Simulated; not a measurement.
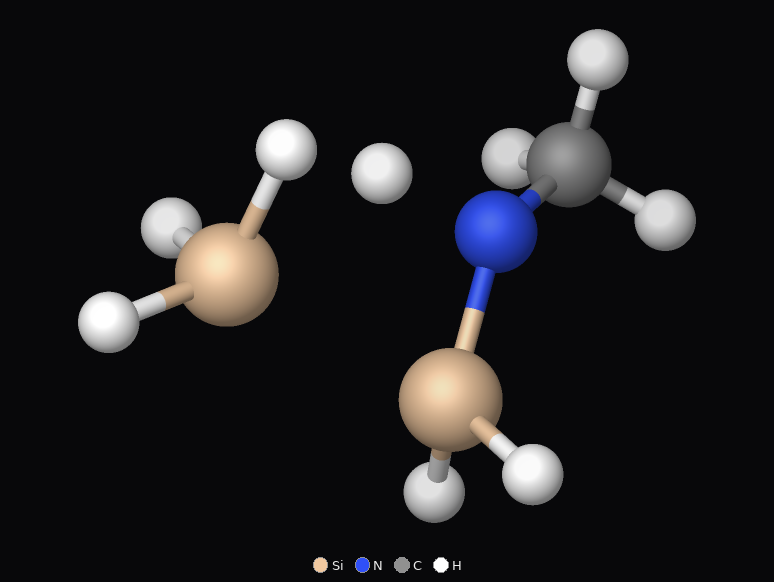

The picture shows the input geometry.

Input file:

```yaml
crystal:
  periodic: [false, false, false]
  atoms:
    - {symbol: Si, position_ang: [-1.014910, 0.317206, 0.998860]}
    - {symbol: Si, position_ang: [1.041577, -1.215042, 1.360916]}
    - {symbol: N, position_ang: [-0.488048, 0.087583, -0.634375]}
    - {symbol: C, position_ang: [-0.337035, 0.962298, -1.763526]}
    - {symbol: H, position_ang: [0.490487, -0.775803, -0.384718]}
    - {symbol: H, position_ang: [-2.394161, -0.156478, 1.332484]}
    - {symbol: H, position_ang: [-0.837224, 1.684311, 1.591505]}
    - {symbol: H, position_ang: [2.201807, -0.317066, 1.045214]}
    - {symbol: H, position_ang: [1.414433, -2.065988, 2.543771]}
    - {symbol: H, position_ang: [0.876511, -2.140624, 0.176900]}
    - {symbol: H, position_ang: [-1.258243, 1.560051, -1.891600]}
    - {symbol: H, position_ang: [0.508562, 1.676015, -1.681981]}
    - {symbol: H, position_ang: [-0.203657, 0.383536, -2.693351]}
basis:
  gaussian: {orbitals: def2-SVP}
hamiltonian: {xc: pbe0, dispersion: d4}
saddle:
  f_tol: 0.04
  max_steps: 70
  order_check: false
  mode_guess:
    - [-0.7940, 0.5916, -0.1398]
    - [0.5013, -0.3583, -0.7875]
    - [-0.7365, 0.6498, -0.1879]
    - [0.0000, 0.0000, 0.0000]
    - [1.0292, -0.8832, 1.1152]
    - [0.0000, 0.0000, 0.0000]
    - [0.0000, 0.0000, 0.0000]
    - [0.0000, 0.0000, 0.0000]
    - [0.0000, 0.0000, 0.0000]
    - [0.0000, 0.0000, 0.0000]
    - [0.0000, 0.0000, 0.0000]
    - [0.0000, 0.0000, 0.0000]
    - [0.0000, 0.0000, 0.0000]
```

Output (its end):

```
mean field -18407.67849406 eV, -676.4697074840 hartree, gradient 1.3e-6 eV, S^2 0.000000; 0 other end points of the search recorded, 0 dependent functions left out
the calculation of the forces begins
reference -18407.67852808 eV, -676.4697087345 hartree; 25, 25 occupied and 84, 84 virtual orbitals, 1165 factors
saddle step  70: F+E_penalty+E_count = -18407.86111728 eV  max|allowed force component| = 1.950e-1 eV/Å  curvature = +0.0712 eV/Å²  mode residual = 8.19e-1 eV/Å²  Δτ_max = 0.0447 Å  (1 rotations, 4 force calls, 67 SCF iters)  cluster: 3 rotations left out, max|force component along them| = 6.232e-8 eV/Å
Error: the saddle search did not converge after 70 steps: max|allowed force component| = 1.95e-1 eV/Å (threshold 4.0e-2). At the last step the curvature along the mode is +0.071 eV/Å² (extrapolated from the last rotation, not read by a force call), not resolved as negative, so the search is still climbing. That curvature's residual is 8.19e-1 eV/Å². Where the curvature misses the negative of `saddle.curvature_tol` by less than that, a larger `saddle.rotation.max_rotations` or a tighter `saddle.rotation.residual_tol` may find a negative one. To go on, start nearer the saddle, give a better `saddle.mode_guess`, or set a larger `saddle.max_steps` (a set value also replaces the default of 250 for a search that goes on from a second negative curvature), or search again from the last step's geometry and mode. From 62 of its steps before the last this search moved with no negative curvature along its mode to follow. A search started from a geometry of this one does not count those moves and, where it converges, warns only of its own. Where this run's directory can be resumed (`checkpoint.write`), a resume goes on for up to `saddle.max_steps` more
F+E_penalty+E_count at the last step = -18407.86111728 eV
to start another search from the last step: its geometry and its mode (saddle.mode_guess, Cartesian):
  atoms:
    - { symbol: Si, position_ang: [-1.75106681, 1.06410839, 0.39120399] }
    - { symbol: Si, position_ang: [1.19421646, -1.92602963, 1.69331106] }
    - { symbol: N, position_ang: [-1.60485488, 1.31271085, -1.17346659] }
    - { symbol: C, position_ang: [-0.72692694, 1.94513950, -2.09030377] }
    - { symbol: H, position_ang: [1.50721634, -3.70034383, 1.64948834] }
    - { symbol: H, position_ang: [-2.88217703, 0.23810774, 0.87467048] }
    - { symbol: H, position_ang: [-0.89146167, 1.59425193, 1.50056559] }
    - { symbol: H, position_ang: [1.92822021, -1.72625857, 0.37165022] }
    - { symbol: H, position_ang: [2.42942988, -1.70752013, 2.56109883] }
    - { symbol: H, position_ang: [2.25139877, -3.43706511, 1.38453733] }
    - { symbol: H, position_ang: [-1.28334549, 2.62961713, -2.75776092] }
    - { symbol: H, position_ang: [0.10651121, 2.52443781, -1.64460476] }
    - { symbol: H, position_ang: [-0.27706105, 1.18884291, -2.76029082] }
  mode_guess:
    - [-0.16068521, 0.17693097, -0.07833288]
    - [0.08229670, -0.27665095, 0.12783689]
    - [-0.15006981, 0.22519781, -0.07831398]
    - [-0.06895231, 0.14381002, -0.05014048]
    - [0.37543693, -0.32960711, 0.31530725]
    - [-0.16393712, 0.16496233, -0.10948684]
    - [-0.10667285, 0.05746786, -0.06464525]
    - [-0.07964789, -0.28758387, 0.02569542]
    - [0.14251684, 0.03418865, -0.02672422]
    - [0.23416427, -0.24307219, 0.06827391]
    - [0.02228951, 0.14242289, -0.12810984]
    - [-0.05946470, 0.11252038, -0.02432675]
    - [-0.06727438, 0.07941321, 0.02296676]
```

The run did not converge.

The run behind this (13 atoms in its input) lasted 4.5 min of wall time on 4 threads (processor not recorded). The program was a development build.
